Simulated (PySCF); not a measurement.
# C₅H₁₀OSi: NMR shifts, electronic excitations and K edges in gas and solvents, part 2 of 2

PySCF 2.14.0. Atoms count from 0. The steps go on from the part before.

## (8) K-edge absorption: BHandHLYP/def2-SVPD+aug-pcX-1+pcseg-1

Job settings and geometry (Å):

```
{"job": {"kind": "xas", "xc": "BHandHLYP", "basis": {"default": "aug-pcX-1", "H": "pcseg-1", "Si": "def2-SVPD"}}, "charge": 0, "multiplicity": 1}
C     -3.263561     0.086591    -1.156945
C     -2.244868     0.444069    -0.127674
C     -0.920638     0.200749    -0.169266
C     -0.195770    -0.466271    -1.231332
C      1.131220    -0.685780    -1.219666
O      1.926321    -0.295185    -0.199150
Si     3.579242    -0.549624    -0.072537
H     -3.779630     0.987761    -1.530086
H     -2.834609    -0.435582    -2.023135
H     -4.046543    -0.561834    -0.727967
H     -2.629046     0.963073     0.758277
H     -0.310126     0.531648     0.676195
H     -0.734488    -0.825964    -2.110832
H      1.624058    -1.199093    -2.055942
H      4.292783     0.106660    -1.209334
H      3.881576    -2.012625    -0.093299
H      3.981695     0.054374     1.223040
```

Method: core-valence-separated TDA BHandHLYP/aug-pcX-1 H:pcseg-1 Si:def2-SVPD, K edges, non-relativistic, gas phase.

Output:

```text
coarse grid: 14344 points
cycle   1  E = -560.8195530813  dE =  7.998e-01  |g| = 6.057e-01  |ddm| = 5.683e+00
cycle   2  E = -560.8151841909  dE =  4.369e-03  |g| = 6.776e-01  |ddm| = 1.456e+00
cycle   3  E = -560.8960836232  dE = -8.090e-02  |g| = 6.984e-02  |ddm| = 7.530e-01
cycle   4  E = -560.8967317103  dE = -6.481e-04  |g| = 3.869e-02  |ddm| = 1.360e-01
cycle   5  E = -560.8970974817  dE = -3.658e-04  |g| = 9.937e-03  |ddm| = 5.156e-02
cycle   6  E = -560.8971198096  dE = -2.233e-05  |g| = 2.065e-03  |ddm| = 1.464e-02
cycle   7  E = -560.8971210010  dE = -1.191e-06  |g| = 5.779e-04  |ddm| = 3.386e-03
final grid: 132896 points
cycle   8  E = -560.9654686385  dE = -7.688e-05  |g| = 2.931e-03  |ddm| = 5.429e-02
cycle   9  E = -560.9654692899  dE = -6.514e-07  |g| = 1.927e-03  |ddm| = 7.113e-03
cycle  10  E = -560.9654701800  dE = -8.901e-07  |g| = 3.431e-04  |ddm| = 2.923e-03
cycle  11  E = -560.9654702001  dE = -2.008e-08  |g| = 1.891e-04  |ddm| = 5.947e-04
cycle  12  E = -560.9654702073  dE = -7.225e-09  |g| = 2.095e-05  |ddm| = 2.315e-04
cycle  13  E = -560.9654702074  dE = -1.191e-10  |g| = 7.545e-06  |ddm| = 4.552e-05
converged SCF energy = -560.9654702074

C K edge
   eV          f      from atoms
  282.577   0.05940   C1
  282.871   0.04237   C2
  283.019   0.05708   C3
  284.203   0.06605   C4
  285.282   0.00049   C0
  285.449   0.00711   C0
  285.670   0.01501   C3
  285.776   0.01532   C1
  285.966   0.01468   C2
  286.132   0.02446   C0
  286.336   0.03328   C0
  286.463   0.01647   C2
  286.532   0.01046   C3
  286.535   0.00733   C3
  286.639   0.00053   C2
  286.691   0.00129   C1
  286.848   0.00102   C2 C3
  286.861   0.00008   C3 C2
  287.006   0.02663   C4
  287.009   0.00323   C0
  287.178   0.00030   C1
  287.274   0.00076   C3
  287.291   0.00089   C3
  287.360   0.00327   C0

O K edge
   eV          f      from atoms
  532.955   0.01079   O5
  532.979   0.01149   O5
  534.577   0.00755   O5
  534.702   0.00051   O5
  534.785   0.01193   O5
  535.356   0.00088   O5
  535.595   0.00183   O5
  535.898   0.00237   O5
```

Wall time 29 s (1 thread, shared host).

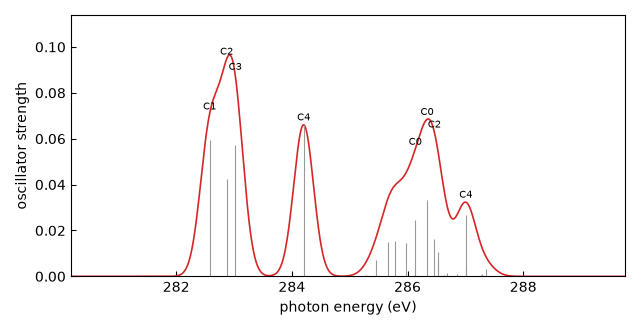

The C K edge. Lines are broadened to a width of 0.40 eV (Gaussian).

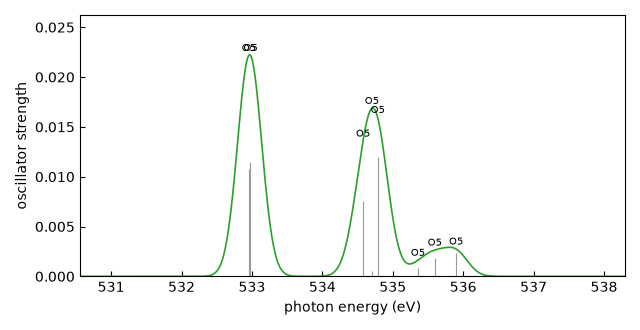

The O K edge. Lines are broadened to a width of 0.40 eV (Gaussian).

## (9) Run by run: NMR shifts

Shifts (ppm) of some atoms, chosen among heavy atoms and hydrogens apart, with basis size and wall time:

| run | C4 | C1 | C2 | H13 | H12 | O5 | Si6 | functions | time |
| --- | --- | --- | --- | --- | --- | --- | --- | --- | --- |
| PBE0/pcSseg-1 in acetonitrile | 149.9 | 133.5 | 127.8 | 6.46 | 5.77 | 103.5 | -26.5 | 176 | 19 s |
| PBE0/pcSseg-1 in cyclohexane | 147.6 | 131.5 | 128.4 | 6.25 | 5.64 | 97.8 | -27.8 | 176 | 16 s |

The continuum's effect on the ground state:

| solvent | ε | polarisation energy (Eh) | μ (D) |
| --- | --- | --- | --- |
| cyclohexane | 2.02 | -0.0022 | 1.29 |
| acetonitrile | 35.69 | -0.0066 | 1.55 |

## (10) Run by run: electronic excitations

Excitations and ground-state properties, with basis size and wall time:

| run | lowest singlet (eV) | brightest (eV) | f | gap (eV) | α (Å³) | μ (D) | functions | time |
| --- | --- | --- | --- | --- | --- | --- | --- | --- |
| CAM-B3LYP/def2-SVPD | 5.32 | 5.32 | 0.879 | 7.69 | 15.34 | 1.00 | 227 | 35 s |
| CAM-B3LYP/def2-SVPD in acetonitrile | 5.16 | 5.16 | 0.971 | 7.72 | 20.47 | 1.40 | 227 | 31 s |
| CAM-B3LYP/def2-SVPD in cyclohexane | 5.12 | 5.12 | 0.992 | 7.70 | 17.18 | 1.14 | 227 | 32 s |

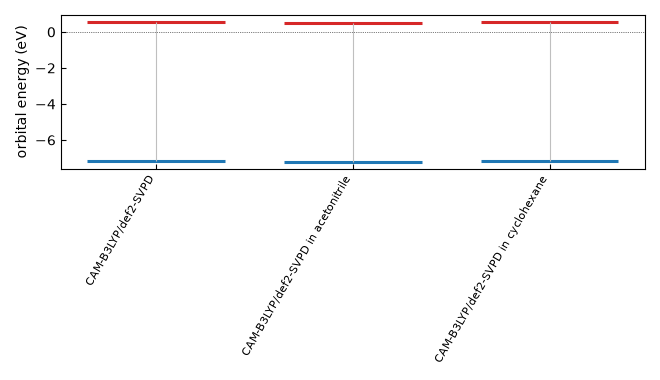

HOMO (blue) and LUMO (red) run by run.

The continuum's effect on the ground state:

| solvent | ε | polarisation energy (Eh) | μ (D) |
| --- | --- | --- | --- |
| cyclohexane | 2.02 | -0.0019 | 1.14 |
| acetonitrile | 35.69 | -0.0057 | 1.40 |

## (11) Summary of results

What follows sums up all 2 parts.

```
                                                                            quantity                                                  value
                                                                         point group                                                     Cs
                                                rotational constants (main isotopes)                                  10.40, 0.71, 0.67 GHz
                                13C shifts against TMS (PBE0/pcSseg-1, acetonitrile)                   149.9, 133.5, 127.8, 111.9, 16.4 ppm
1H shifts against TMS (PBE0/pcSseg-1, acetonitrile, means over atoms taken as alike)                 6.57, 6.46, 5.77, 5.64, 4.94, 1.89 ppm
                                17O shifts against H2O (PBE0/pcSseg-1, acetonitrile)                                              103.5 ppm
                               29Si shifts against TMS (PBE0/pcSseg-1, acetonitrile)                                              -26.5 ppm
                                                lowest singlet (CAM-B3LYP/def2-SVPD)                            5.32 eV (233 nm), f = 0.879
                                                                            C K edge  first line 282.58 eV, strongest 284.20 eV (f = 0.066)
                                                                            O K edge  first line 532.96 eV, strongest 534.78 eV (f = 0.012)
                                                            range of the shift of O5                                      97.8 to 103.5 ppm
                                                         range of the lowest singlet                                        5.12 to 5.32 eV
```

**Reading.** The optimisation took 9 steps and gained 0.153 eV; among the close pairs (by a distance rule), O5–Si6 changed most, from 1.625 to 1.677 Å. At PBE0/pcSseg-1: The largest span, 223 ppm, is at C2, where the paramagnetic term is -200 ppm. The lowest singlet, at 5.32 eV, is HOMO→LUMO 0.98 and is bright. At the C edge the strongest single line lifts a 1s electron of C4 into LUMO (weight 0.75), 1.6 eV above the first line. At the O edge the strongest single line lifts a 1s electron of O5 into several orbitals, led by LUMO+9 (weight 0.48), 1.8 eV above the first line. Absolute edge energies from this method are off by several eV; spacings are better. In ppm, O5 moves most: its shift spreads over 5.7 ppm, from 97.8 (PBE0/pcSseg-1 in cyclohexane) to 103.5 (PBE0/pcSseg-1 in acetonitrile). Most of that comes from the computed reference, not from the atom's own shielding. The continuum holds electrostatics alone: no hydrogen bonds to the solvent, and the gas-phase geometry is kept. The lowest singlet runs from 5.12 eV (CAM-B3LYP/def2-SVPD in cyclohexane) to 5.32 eV (CAM-B3LYP/def2-SVPD), while the orbital gap spans 7.69 to 7.72 eV. The lowest state need not be the same one in every run.
